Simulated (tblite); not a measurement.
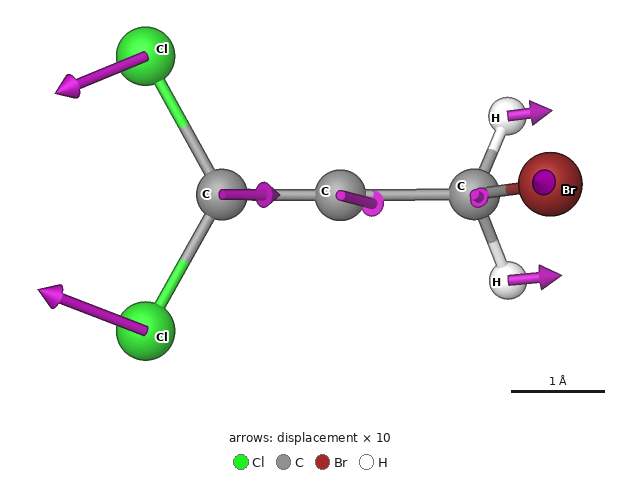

A relaxation of C$_{3}$H$_{2}$BrCl$_{2}$ (multiplicity 2). The starting structure is drawn; purple arrows show the displacements, magnified 10 times. The two geometries are superimposed by the best rigid fit.

A ball-and-stick model, seen face on.

Level of theory: tblite 0.8.0, GFN2-xTB geometry optimisation, gas phase. 

What happened in the run?

Answer. After 26 geometry steps the energy has fallen by 19.5 kJ/mol. The largest move after the best rigid fit is that of a Cl atom, 0.14 Å. By element the largest moves are Cl 0.14 Å, C 0.10 Å, H 0.06 Å, Br 0.04 Å. Among the contacts that change: C–Cl 1.696 → 1.761 Å, C–Cl 1.719 → 1.764 Å, Br–C 1.941 → 1.983 Å, C–C 1.455 → 1.420 Å. Among the angles between lasting bonds that change: Cl–C–Cl 121.9° → 110.7°, Cl–C–C 118.6° → 124.7°, C–C–C 179.2° → 175.7°. Cost: 0.16 s on 1 thread of Arm Neoverse V1, with other jobs on the host.
